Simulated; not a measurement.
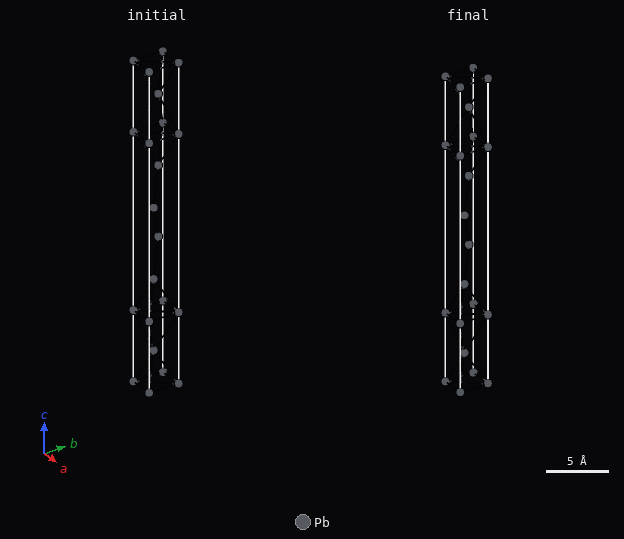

The structure of solid Pb (built on the samarium (9R)_166 type) (coarse preliminary run) before (left) and after (right) a relaxation, at one scale.

Style: ball-and-stick. Shown: the conventional cell (3 times the calculation's cell), slightly off an axis. Lengths and directions refer to the drawn axes.

Case: samarium (9R) type (R-3m, No. 166).

All numbers below come from DFT PBEsol, scalar-relativistic, plane waves, PAW. Settings: plane-wave cutoff 420 eV; k-point mesh 6 × 6 × 6; occupations gaussian; smearing width 0.1 eV; no spin polarisation; cell and atoms relaxed; force threshold 0.04 eV/Å; at most 70 steps.

> Describe what moved and what it gained.

Over 3 accepted moves (4 points after the start) the energy falls by 124 meV per atom. Largest force component: 0.22 eV/Å at the start, 0.0083 eV/Å at the end. The pressure goes from −5.30 to −0.09 GPa. At 1 point the geometry stayed and the basis and grid were re-selected for the new cell (energy shift of 0.4 meV per atom at most each time). The largest moves relative to the cell, 0.079 Å, are those of Pb atoms. Cell: a = b 3.726 → 3.507 Å (−5.9 %), c 27.010 → 25.675 Å (−4.9 %). Volume −15.8 %. Near-neighbour distances that change, for instance: Pb–Pb 3.693 → 3.434 Å, Pb–Pb 3.726 → 3.507 Å, Pb–Pb 3.692 → 3.629 Å. The space group stays R-3m (No. 166).

The PBEsol cell relaxation behind this (3 atoms in its input) took 26 s of wall time on one thread (processor not recorded). The program was a development build.
